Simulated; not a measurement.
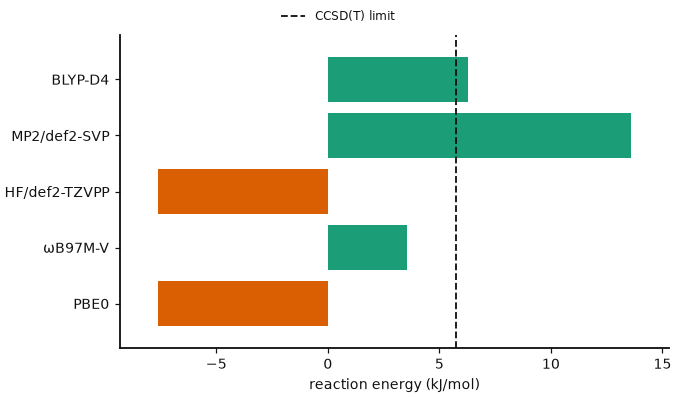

Electronic reaction energy of C₃H₉NSi (C[Si]N(C)C) [singlet] + H₂S (S) → CH₄SSi (C[Si]S) [singlet] + C₂H₇N (CNC) (SMILES in brackets) at several levels (functionals in def2-TZVPP unless a basis is named), isolated molecules at PBE0-D4 triple-zeta geometries, minima by their frequencies, no zero-point or thermal terms. The line is frozen-core CCSD(T) at the basis limit (MP2 extrapolated from triple and quadruple zeta, plus CCSD(T) less MP2 in a smaller set). No dispersion term is added to PBE0. The distance of MP2/def2-SVP to the limit includes basis error.

### What range do the values span, the line included?

From −7.6 kJ/mol (PBE0) to 13.6 kJ/mol (MP2/def2-SVP).

### Which level comes closest to the line (CCSD(T) limit), and which misses most?

Closest BLYP-D4 (6.3 kJ/mol), against 5.7 kJ/mol; farthest PBE0 (−7.6 kJ/mol).

Caveats: one conformer of each flexible molecule.
